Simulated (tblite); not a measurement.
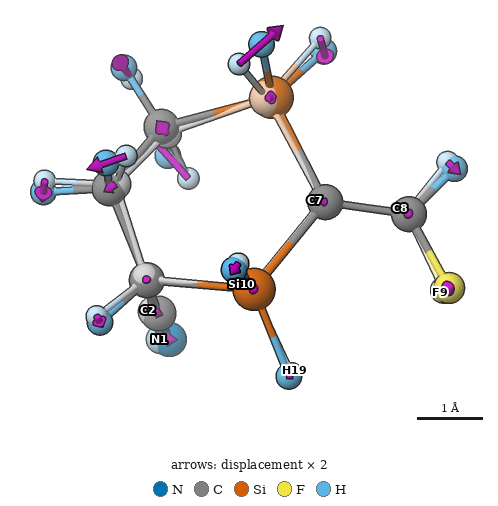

A relaxation of C$_{6}$H$_{10}$FNSi$_{2}$. The starting structure is drawn faded, the final one solid; purple arrows show the displacements, 2 times their true length. The two geometries are superimposed by the best rigid fit.

The picture is a ball-and-stick view, seen at a tilt.

Theory: GFN2-xTB geometry optimisation, gas phase (tblite). 

Question: Atoms of which element are displaced furthest, and by how much?

Answer: Hydrogen: up to 0.51 Å, against 0.18 Å for carbon.

Question: Describe the change and its energy.

Answer: An H atom moves most after the best rigid fit: 0.51 Å. By element the largest moves are H 0.51 Å, C 0.18 Å, F 0.16 Å, N 0.14 Å, Si 0.12 Å. Some distances before and after: C–Si 1.851 → 1.927 Å, C–C 1.475 → 1.430 Å, C–C 1.491 → 1.530 Å, C–Si 1.854 → 1.888 Å. Among the angles between lasting bonds that change: C–C–Si 106.0° → 114.5°, F–C–H 118.5° → 110.7°, C–C–H 114.2° → 108.3°. Among other motions, torsion angles change about C–Si by about 20°, C–C by about 20°. Over 74 geometry steps the energy falls by 0.497 eV. The run took 1.3 s on 1 thread of Arm Neoverse N1, with other jobs on the host.
